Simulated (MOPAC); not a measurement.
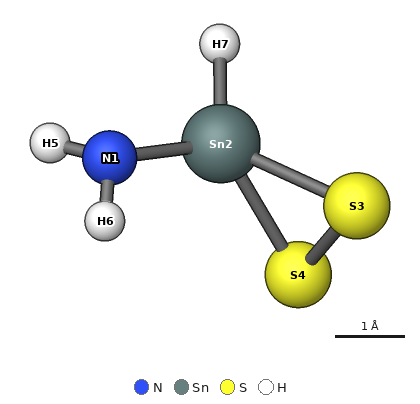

**Figure 1.** The structure as given in the input (ball-and-stick view, seen at a tilt; atoms are numbered from 1 in the order of the input). Sticks mark near contacts. Bond lengths as drawn: H–N 1.01 Å, H–Sn 1.69 Å, N–Sn 2.00 Å, S–S 2.18 Å and S–Sn 2.36 to 2.38 Å.

# SnNH3S2: energy and gradient calculation

- system: SnNH3S2
- method: PM6, closed shell (MOPAC 23.2.5)

The geometry comes from this level: PBE0-D4/def2-TZVP.

**Log**
```
MOPAC v23.2.5
PM6 CALCULATION RESULTS

 *  PM6        - The PM6 Hamiltonian to be used
 *  1SCF       - DO 1 SCF AND THEN STOP
 *  THREADS=1  - MULTI-THREADING NOT USED
 *  AUX        - OUTPUT AUXILIARY INFORMATION
 *  GRADIENTS  - ALL GRADIENTS TO BE PRINTED
 *  DISP       - PRINT DISPERSION AND HYDROGEN BOND ENERGIES
 *  BONDS      - FINAL BOND-ORDER MATRIX TO BE PRINTED
PM6 1SCF BONDS GRADIENTS DISP AUX(PRECISION=6) THREADS=1
 H3NS2Sn, PM6

   ATOM   CHEMICAL          X               Y               Z
  NUMBER   SYMBOL      (ANGSTROMS)     (ANGSTROMS)     (ANGSTROMS)

     1       N         -0.85890000  *   1.18040000  *   0.03320000  *
     2      Sn          0.65880000  *  -0.12590000  *   0.00960000  *
     3       S          0.43690000  *  -1.94730000  *   1.49020000  *
     4       S          0.29230000  *  -2.38160000  *  -0.63930000  *
     5       H         -0.84730000  *   1.84580000  *  -0.72900000  *
     6       H         -1.76370000  *   0.72720000  *   0.05790000  *
     7       H          2.14310000  *   0.63340000  *  -0.26830000  *

          CARTESIAN COORDINATES

    NO.       ATOM           X           Y           Z

     1         N         -0.8589      1.1804      0.0332
     2        Sn          0.6588     -0.1259      0.0096
     3         S          0.4369     -1.9473      1.4902
     4         S          0.2923     -2.3816     -0.6393
     5         H         -0.8473      1.8458     -0.7290
     6         H         -1.7637      0.7272      0.0579
     7         H          2.1431      0.6334     -0.2683

           Empirical Formula: H3 N Sn S2  =     7 atoms

      MOLECULAR POINT GROUP   :   C1

      RHF CALCULATION, NO. OF DOUBLY OCCUPIED LEVELS = 12

 -------------------------------------------------------------------------------
 PM6 1SCF BONDS GRADIENTS DISP AUX(PRECISION=6) THREADS=1
 H3NS2Sn, PM6

     1SCF WAS SPECIFIED, SO BFGS WAS NOT USED
     SCF FIELD WAS ACHIEVED

                              PM6 CALCULATION

          FINAL HEAT OF FORMATION =         38.72726 KCAL/MOL =     162.03487 KJ/MOL

          TOTAL ENERGY            =     -14814.24012 KCAL/MOL = ELECTRONIC ENERGY + CORE-CORE REPULSION
          ENERGY OF ATOMS         =      14852.96738 KCAL/MOL
                              SUM =         38.72726 KCAL/MOL
          DISPERSION ENERGY       =          0.00000 KCAL/MOL
                              SUM =         38.72726 KCAL/MOL = FINAL HEAT OF FORMATION

          TOTAL ENERGY            =       -642.40625 EV
          ELECTRONIC ENERGY       =      -1763.50231 EV
          CORE-CORE REPULSION     =       1121.09605 EV
          COSMO AREA              =        135.41 SQUARE ANGSTROMS
          COSMO VOLUME            =        131.30 CUBIC ANGSTROMS

          GRADIENT NORM           =         88.23689          =       33.35041 PER ATOM
          IONIZATION POTENTIAL    =          8.609715 EV
          HOMO LUMO ENERGIES (EV) =         -8.610 -1.256
          NO. OF FILLED LEVELS    =         12
          MOLECULAR WEIGHT        =        199.8404         POINT GROUP:  C1

          MOLECULAR DIMENSIONS (Angstroms)

            Atom       Atom       Distance
            H     5    S     3     4.57839
            H     7    H     6     3.78777
            N     1    S     4     2.34088

          SCF CALCULATIONS        =          1

          WALL-CLOCK TIME         =      0.020 SECONDS
          COMPUTATION TIME        =      0.016 SECONDS

          LARGEST ATOMIC GRADIENTS

          Atom     Label                     Cartesian Gradients           Cartesian Coordinates       |Gradient|
                                           X          Y          Z        X          Y          Z

             2      Sn                  -3.145    -68.812      7.165    0.65880   -0.12590    0.00960     69.255
             1       N                 -25.120     28.709      6.997   -0.85890    1.18040    0.03320     38.783
             3       S                   4.150     25.220     -9.766    0.43690   -1.94730    1.49020     27.362
             4       S                   5.320     22.551     -0.894    0.29230   -2.38160   -0.63930     23.188
             6       H                   7.286     -7.227     -1.638   -1.76370    0.72720    0.05790     10.392
             5       H                   6.216     -3.571     -1.107   -0.84730    1.84580   -0.72900      7.253
             7       H                   5.293      3.129     -0.756    2.14310    0.63340   -0.26830      6.195

       FINAL  POINT  AND  DERIVATIVES

   PARAMETER     ATOM    TYPE            VALUE        GRADIENT
      1          1  N    CARTESIAN X    -0.858900    -25.119916  KCAL/ANGSTROM
      2          1  N    CARTESIAN Y     1.180400     28.708509  KCAL/ANGSTROM
      3          1  N    CARTESIAN Z     0.033200      6.996794  KCAL/ANGSTROM
      4          2 Sn    CARTESIAN X     0.658800     -3.144598  KCAL/ANGSTROM
      5          2 Sn    CARTESIAN Y    -0.125900    -68.811888  KCAL/ANGSTROM
      6          2 Sn    CARTESIAN Z     0.009600      7.164522  KCAL/ANGSTROM
      7          3  S    CARTESIAN X     0.436900      4.149894  KCAL/ANGSTROM
      8          3  S    CARTESIAN Y    -1.947300     25.220368  KCAL/ANGSTROM
      9          3  S    CARTESIAN Z     1.490200     -9.765599  KCAL/ANGSTROM
     10          4  S    CARTESIAN X     0.292300      5.319957  KCAL/ANGSTROM
     11          4  S    CARTESIAN Y    -2.381600     22.551391  KCAL/ANGSTROM
     12          4  S    CARTESIAN Z    -0.639300     -0.894394  KCAL/ANGSTROM
     13          5  H    CARTESIAN X    -0.847300      6.215564  KCAL/ANGSTROM
     14          5  H    CARTESIAN Y     1.845800     -3.571073  KCAL/ANGSTROM
     15          5  H    CARTESIAN Z    -0.729000     -1.107286  KCAL/ANGSTROM
     16          6  H    CARTESIAN X    -1.763700      7.285900  KCAL/ANGSTROM
     17          6  H    CARTESIAN Y     0.727200     -7.226730  KCAL/ANGSTROM
     18          6  H    CARTESIAN Z     0.057900     -1.637872  KCAL/ANGSTROM
     19          7  H    CARTESIAN X     2.143100      5.293199  KCAL/ANGSTROM
     20          7  H    CARTESIAN Y     0.633400      3.129422  KCAL/ANGSTROM
     21          7  H    CARTESIAN Z    -0.268300     -0.756165  KCAL/ANGSTROM

   ATOM   CHEMICAL          X               Y               Z
  NUMBER   SYMBOL      (ANGSTROMS)     (ANGSTROMS)     (ANGSTROMS)

     1       N         -0.85890000  *   1.18040000  *   0.03320000  *
     2      Sn          0.65880000  *  -0.12590000  *   0.00960000  *
     3       S          0.43690000  *  -1.94730000  *   1.49020000  *
     4       S          0.29230000  *  -2.38160000  *  -0.63930000  *
     5       H         -0.84730000  *   1.84580000  *  -0.72900000  *
     6       H         -1.76370000  *   0.72720000  *   0.05790000  *
     7       H          2.14310000  *   0.63340000  *  -0.26830000  *

                             CARTESIAN COORDINATES

   1    N       -0.858900000     1.180400000     0.033200000
   2   Sn        0.658800000    -0.125900000     0.009600000
   3    S        0.436900000    -1.947300000     1.490200000
   4    S        0.292300000    -2.381600000    -0.639300000
   5    H       -0.847300000     1.845800000    -0.729000000
   6    H       -1.763700000     0.727200000     0.057900000
   7    H        2.143100000     0.633400000    -0.268300000

           Empirical Formula: H3 N Sn S2  =     7 atoms

      MOLECULAR POINT GROUP   :   C1

                  EIGENVALUES
 -30.86162 -30.39486 -24.89434 -17.20743 -16.89522 -13.82071 -12.20293 -11.26227
 -10.90307 -10.16944  -9.35442  -8.60971  -1.25637  -0.85728   0.25875   1.14525
   1.40677   1.82085   1.84502   1.86365   1.98046   2.00492   2.09189   2.24859
   2.27401   2.40471   3.03056   5.12565   6.30550

              NET ATOMIC CHARGES AND DIPOLE CONTRIBUTIONS

  ATOM NO.   TYPE          CHARGE      No. of ELECS.   s-Pop       p-Pop       d-Pop
    1          N          -0.792219        5.7922     1.61813     4.17409
    2         Sn           1.288383        2.7116     1.14478     1.56684
    3          S          -0.436818        6.4368     1.97012     4.35780     0.10890
    4          S          -0.487186        6.4872     1.97166     4.40628     0.10925
    5          H           0.232879        0.7671     0.76712
    6          H           0.243036        0.7570     0.75696
    7          H          -0.048074        1.0481     1.04807
 DIPOLE           X         Y         Z       TOTAL
 POINT-CHG.     2.243     7.155    -2.383     7.868
 HYBRID        -1.411    -2.592    -0.117     2.953
 SUM            0.832     4.564    -2.501     5.270

          ATOMIC ORBITAL ELECTRON POPULATIONS

     Atom    s        px        py        pz      x^2-y^2     xz        z^2       yz        xy
    1  N   1.61813   1.26393   1.35520   1.55496
    2 Sn   1.14478   0.62689   0.51991   0.42003
    3  S   1.97012   1.94554   1.41821   0.99405   0.02201   0.00644   0.03824   0.02238   0.01984
    4  S   1.97166   1.94770   1.47463   0.98395   0.02664   0.00896   0.03982   0.01286   0.02097
    5  H   0.76712
    6  H   0.75696
    7  H   1.04807

          BONDING CONTRIBUTION OF EACH M.O.

  0.5769  1.3134  0.1188  1.7561  1.8017  1.6952  1.4741  1.7469  0.7255  0.2506
  1.0823  0.0570 -1.6576 -2.2306 -1.1655 -0.4541 -0.4502 -0.1826 -0.0755 -0.1728
 -0.0103 -0.0305 -0.0530 -0.6143 -0.0492 -0.2004 -1.5423 -1.8372 -1.8725

            (VALENCIES)   BOND ORDERS

     1  N     (2.835)     5  H 0.930     6  H 0.930     2 Sn 0.879     4  S 0.044     7  H 0.031     3  S 0.021

     2 Sn     (3.231)     7  H 0.911     1  N 0.879     3  S 0.744     4  S 0.686

     3  S     (1.843)     4  S 1.048     2 Sn 0.744     7  H 0.025     1  N 0.021

     4  S     (1.805)     3  S 1.048     2 Sn 0.686     1  N 0.044     7  H 0.026

     5  H     (0.946)     1  N 0.930

     6  H     (0.941)     1  N 0.930

     7  H     (0.998)     2 Sn 0.911     1  N 0.031     4  S 0.026     3  S 0.025

 *                    *
 * JOB ENDED NORMALLY *
 *                    *

 TOTAL JOB TIME:             0.03 SECONDS

 == MOPAC DONE ==
```

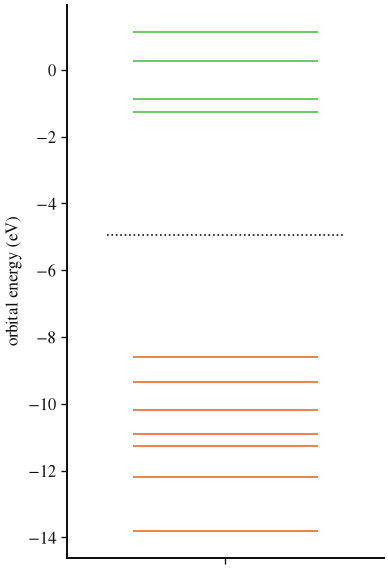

**Figure 2.** Orbital energies near the frontier; the dotted line parts filled from empty levels, and levels within 0.02 eV of each other stand side by side. Highest filled −8.61 eV, lowest empty −1.26 eV, 7.35 eV apart.

This output came from the following input.

**Input (calc.mop)**
```
PM6 1SCF BONDS GRADIENTS DISP AUX(PRECISION=6) THREADS=1
H3NS2Sn, PM6

N     -0.858900 1     1.180400 1     0.033200 1
Sn     0.658800 1    -0.125900 1     0.009600 1
S      0.436900 1    -1.947300 1     1.490200 1
S      0.292300 1    -2.381600 1    -0.639300 1
H     -0.847300 1     1.845800 1    -0.729000 1
H     -1.763700 1     0.727200 1     0.057900 1
H      2.143100 1     0.633400 1    -0.268300 1
```

Launched with:
```bash
mopac calc.mop
```

**Key numbers**

```json
{"quantity": "outcome", "value": "converged"}
{"quantity": "total energy", "value": "−23.607994 hartree"}
{"quantity": "dispersion energy", "value": "0.000000 hartree"}
{"quantity": "heat of formation", "value": "38.73 kcal/mol"}
{"quantity": "basis functions", "value": "29"}
{"quantity": "largest force", "value": "3.003 eV/Å"}
{"quantity": "HOMO", "value": "−8.61 eV"}
{"quantity": "LUMO", "value": "−1.26 eV"}
{"quantity": "dipole moment", "value": "5.27 D"}
{"quantity": "hardware", "value": "1 thread of Arm Neoverse N1, 16 GiB of memory available, shared host"}
{"quantity": "peak memory", "value": "0.072 GiB"}
```

**Remarks**

MOPAC's energies along a path are heats of formation.
